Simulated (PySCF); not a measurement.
Run report: C$_{3}$H$_{12}$OSi$_{2}$, NMR shielding calculation

System: C$_{3}$H$_{12}$OSi$_{2}$.
Method: GIAO PBE0/pcSseg-1 NMR shielding, non-relativistic, gas phase (PySCF 2.14.0).

The geometry comes from this level: PBE0-D3(BJ)/def2-SVP. Figures and captions count atoms from 1; the log counts them from 0 in places.

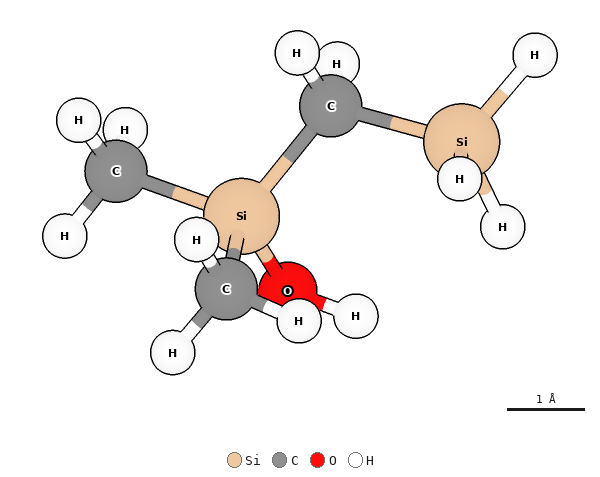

Figure 1. The structure as given in the input (ball-and-stick view, seen at an oblique angle).

## Input
```
{"job": {"kind": "nmr", "xc": "PBE0", "basis": "pcSseg-1"}, "charge": 0, "multiplicity": 1}
Si    -0.701101     0.054879     0.135511
C     -0.481760     1.575821    -0.940415
C     -2.241943    -0.884472    -0.337218
C      0.824402    -1.045495    -0.009225
Si     2.435584    -0.234998     0.505522
O     -0.924561     0.482331     1.741522
H     -1.375715     2.217104    -0.890826
H     -0.324360     1.293965    -1.994222
H      0.383940     2.181529    -0.627648
H     -2.371413    -1.767669     0.307043
H     -3.133984    -0.249130    -0.222537
H     -2.196731    -1.224753    -1.383541
H      0.925910    -1.400764    -1.049746
H      0.661114    -1.937381     0.620780
H      2.264649     0.462292     1.823737
H      2.855983     0.798602    -0.490950
H      3.550463    -1.220422     0.656392
H     -0.179591     0.905863     2.177678
```

The first line tells a small driver script what to run in PySCF; the rest is the geometry in Å.

Launched with:
```bash
OMP_NUM_THREADS=1 python <driver script> task.json out
```

## The program's output
```
coarse grid: 15032 points
cycle   1  E = -775.1269504605  dE =  1.880e-01  |g| = 8.294e-01  |ddm| = 3.634e+00
cycle   2  E = -775.0063214834  dE =  1.206e-01  |g| = 1.150e+00  |ddm| = 1.785e+00
cycle   3  E = -775.2629543784  dE = -2.566e-01  |g| = 1.336e-01  |ddm| = 1.245e+00
cycle   4  E = -775.2664315436  dE = -3.477e-03  |g| = 3.251e-02  |ddm| = 1.287e-01
cycle   5  E = -775.2666880974  dE = -2.566e-04  |g| = 5.765e-03  |ddm| = 3.192e-02
cycle   6  E = -775.2666954536  dE = -7.356e-06  |g| = 2.357e-03  |ddm| = 8.353e-03
final grid: 133152 points
cycle   7  E = -775.3094395377  dE = -2.306e-05  |g| = 9.878e-03  |ddm| = 2.434e-02
cycle   8  E = -775.3094178369  dE =  2.170e-05  |g| = 1.418e-02  |ddm| = 1.947e-02
cycle   9  E = -775.3094612789  dE = -4.344e-05  |g| = 1.156e-03  |ddm| = 1.201e-02
cycle  10  E = -775.3094615322  dE = -2.533e-07  |g| = 1.548e-04  |ddm| = 1.002e-03
cycle  11  E = -775.3094615370  dE = -4.836e-09  |g| = 5.137e-05  |ddm| = 1.935e-04
cycle  12  E = -775.3094615376  dE = -5.680e-10  |g| = 1.900e-05  |ddm| = 6.037e-05
```

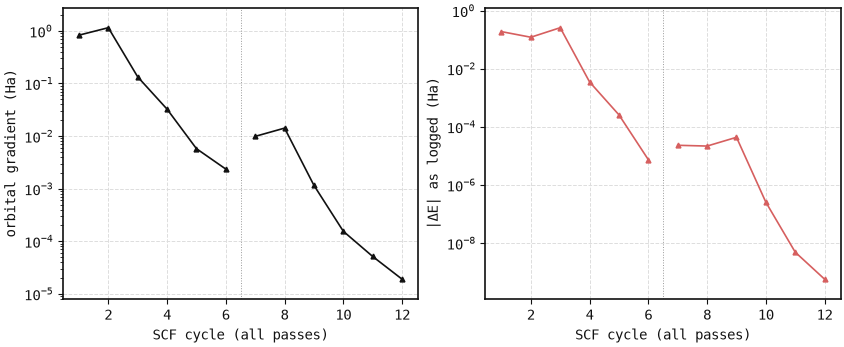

Figure 2. Convergence of the self-consistent field: orbital gradient and size of the energy change against the SCF cycle. The dotted line marks the change from a coarse to the final integration grid. The first 6 cycles use a coarse grid, the final grid takes over at cycle 7, and the field converges after 12 cycles in all.

```
converged SCF energy = -775.3094615376

GIAO shielding tensors (ppm)
atom      isotropic    diamagn.    paramagn.     s11        s22        s33       span
  0 Si     333.071     880.993    -547.923    310.681    329.433    359.098     48.416
  1 C      183.329     257.961     -74.632    175.423    184.942    189.623     14.200
  2 C      183.251     255.747     -72.495    176.240    181.483    192.030     15.790
  3 C      190.066     262.119     -72.053    176.713    195.199    198.287     21.574
  4 Si     424.160     880.249    -456.089    395.600    408.310    468.569     72.970
  5 O      291.287     390.437     -99.150    274.237    299.191    300.434     26.196
  6 H       31.060      30.756       0.303     26.867     28.393     37.919     11.052
  7 H       31.463      32.454      -0.991     27.855     28.774     37.760      9.906
  8 H       31.075      32.927      -1.852     26.461     29.924     36.841     10.380
  9 H       30.955      30.563       0.392     26.701     28.575     37.589     10.888
 10 H       30.868      29.663       1.205     26.537     28.221     37.847     11.310
 11 H       31.447      31.246       0.200     27.525     29.109     37.706     10.181
 12 H       31.712      33.704      -1.992     26.996     29.546     38.593     11.597
 13 H       31.421      33.008      -1.587     26.171     29.612     38.479     12.308
 14 H       27.545      29.953      -2.408     23.734     26.968     31.935      8.201
 15 H       27.363      29.625      -2.262     23.656     26.343     32.089      8.433
 16 H       27.221      28.223      -1.002     23.580     24.751     33.331      9.752
 17 H       30.212      33.289      -3.077     21.347     26.543     42.748     21.401
```

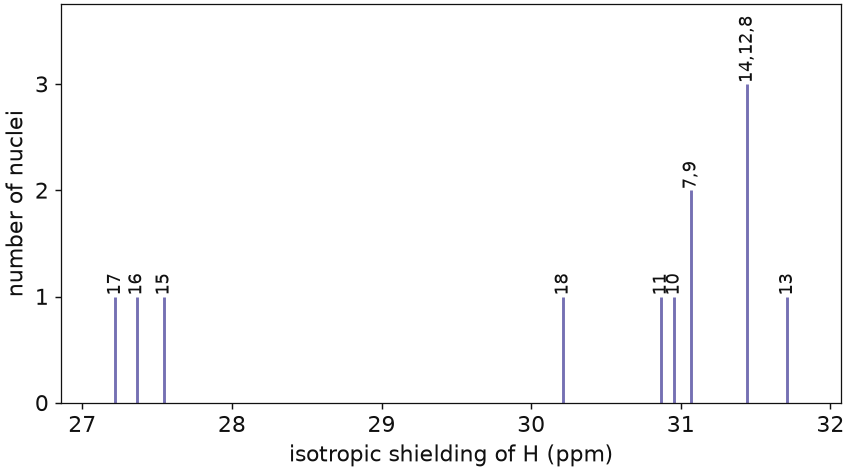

Figure 3. Isotropic shieldings of the hydrogen nuclei in this fixed geometry, labelled by atom number; shielding grows to the right, so chemical shift grows to the left. The least shielded is H17 (27.2 ppm), the most shielded H13 (31.7 ppm).

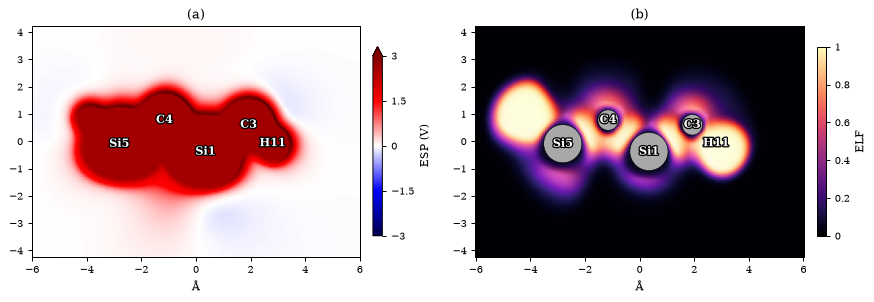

Figure 4. (a) electrostatic potential; (b) electron localisation function on the plane of atoms Si1, C3 and H11. Grey discs, where drawn, cover atomic cores. Atoms in the plane: Si, C and H. C–Si (1.87 Å): the ELF peaks at about 0.95 between the atoms (localised, shared-pair bonding). The potential has no marked negative region in this plane.

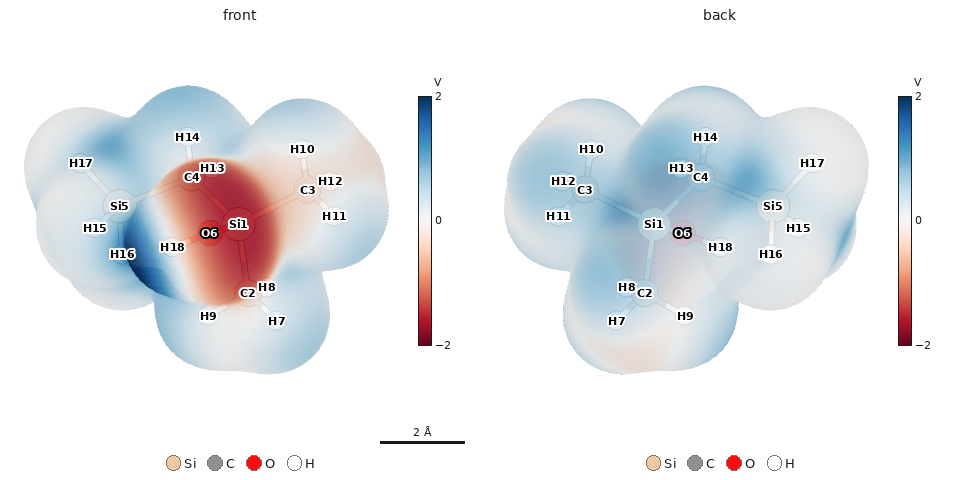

Figure 5. The electrostatic potential painted on the density surface at 0.002 e/bohr³, seen at a tilt and from behind; red is negative and blue positive. A positive charge is drawn to the negative regions and a negative charge to the positive ones.

## Summary

| quantity | value |
| --- | --- |
| outcome | converged |
| total energy | −775.309462 hartree |
| HOMO | −8.11 eV |
| LUMO | 0.54 eV |
| dipole moment | 1.07 D |
| isotropic shielding, Si | 333.1 to 424.2 ppm |
| isotropic shielding, C | 183.3 to 190.1 ppm |
| isotropic shielding, O | 291.3 ppm |
| isotropic shielding, H | 27.2 to 31.7 ppm |
| hardware | 1 CPU thread, shared host |
| wall time | 35 s |
| peak memory | 0.93 GiB |

Hardware used: one thread of Arm Neoverse V1. The machine was shared with other jobs.
